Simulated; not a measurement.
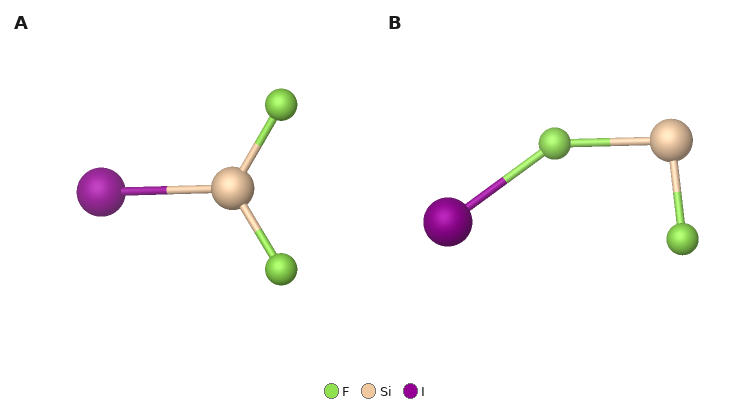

2 stationary structures of one formula. The species has charge +1 and is a spin singlet. Geometries: PBE0-D4/def2-TZVP. Electronic energies: ωB97M-V/def2-TZVPP, without zero-point energy. No frequency run is at hand to confirm each as a minimum.

### Which structure is the most stable?

A is lowest (C2v); B lies 66.1 kcal/mol above it (Cs).

Give E(B) − E(A) in kcal/mol at these levels too: PBE0-D4/def2-TZVPP; B3LYP-D4/def2-TZVPP; r2SCAN-D4/def2-TZVPP; PBE-D4/def2-TZVPP; ωB97M-V/def2-TZVPP; PBE0-D4/def2-TZVP; RHF-CCSD(T) (frozen core)/def2-TZVPP.

```json
{"level": "PBE0-D4/def2-TZVPP", "E(B) − E(A) (kcal/mol)": "+74.1"}
{"level": "B3LYP-D4/def2-TZVPP", "E(B) − E(A) (kcal/mol)": "+65.9"}
{"level": "r2SCAN-D4/def2-TZVPP", "E(B) − E(A) (kcal/mol)": "+78.1"}
{"level": "PBE-D4/def2-TZVPP", "E(B) − E(A) (kcal/mol)": "+68.4"}
{"level": "ωB97M-V/def2-TZVPP", "E(B) − E(A) (kcal/mol)": "+66.1"}
{"level": "PBE0-D4/def2-TZVP", "E(B) − E(A) (kcal/mol)": "+74.2"}
{"level": "RHF-CCSD(T) (frozen core)/def2-TZVPP", "E(B) − E(A) (kcal/mol)": "+72.9"}
```

Timing: 14 timed runs behind this (inputs of 4 atoms) took 0.9 to 16 s of wall time each (median 2.5 s), on 2 threads of Intel Xeon Platinum 8488C. Among them: PBE-D4/def2-TZVPP (2 runs), 0.9 to 1.1 s each; CCSD(T)/def2-TZVPP (2 runs), 14 to 16 s each. Each time covers all that its run computed. The hosts were shared, so the times are rough. The program was a development build.
